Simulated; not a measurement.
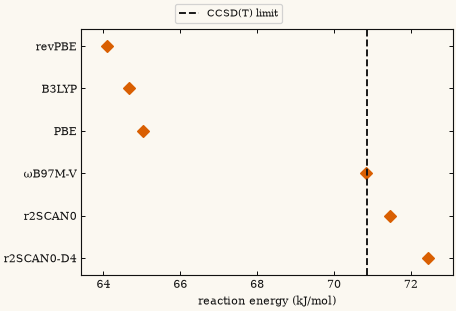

Electronic reaction energy of CH₆ClFSi₂ (F[SiH2]C[SiH2]Cl) + H₂S (S) → CH₅FSSi (F[SiH2]CS) + SiH₃Cl ([SiH3]Cl) (SMILES in brackets) at several levels (functionals in def2-TZVPP unless a basis is named), isolated molecules at PBE0-D4 triple-zeta geometries, minima by their frequencies, no zero-point or thermal terms. The line is frozen-core CCSD(T) at the basis limit (MP2 extrapolated from triple and quadruple zeta, plus CCSD(T) less MP2 in a smaller set). No dispersion term is added to revPBE, B3LYP, PBE and r2SCAN0.

Question: Which level comes closest to the line (CCSD(T) limit), and which misses most?

Answer: Closest ωB97M-V (70.8 kJ/mol), against 70.9 kJ/mol; farthest revPBE (64.1 kJ/mol).

Question: What range do the values span, the line included?

Answer: From 64.1 kJ/mol (revPBE) to 72.4 kJ/mol (r2SCAN0-D4).

Known limits of this run: one conformer of each flexible molecule.
